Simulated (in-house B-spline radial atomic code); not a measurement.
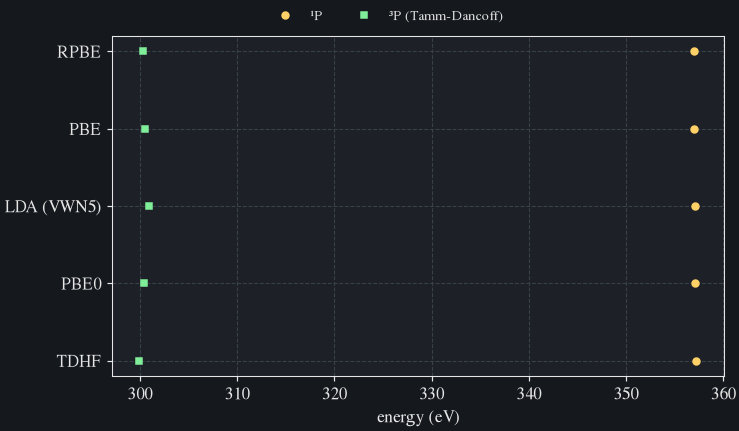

System: Ra⁵²⁺ in [Ar] 3d10 4s2 4p6. All runs are linear response, scalar-relativistic (spin-free X2C), without spin-orbit coupling, computed with an in-house B-spline radial code. The plot shows the lowest ¹P (full response) and ³P (Tamm-Dancoff) excitations, 4p→4d, by LDA (VWN5), PBE, PBE0, RPBE and TDHF.

### How do the methods compare?

The ¹P energy runs from 356.9 eV (RPBE) to 357.2 eV (TDHF), the ³P energy from 299.9 eV (TDHF) to 300.9 eV (LDA (VWN5)). The gap between the two (full singlet less Tamm-Dancoff triplet) is smallest for LDA (VWN5) (56.2 eV) and largest for TDHF (57.3 eV). Spin-orbit splitting, absent here, is large and would split and mix these terms.

Timing: 5 timed runs behind this took 1.5 to 2.4 s of wall time each (median 1.8 s), on one thread of Arm Neoverse N1. The hosts were shared with other jobs.
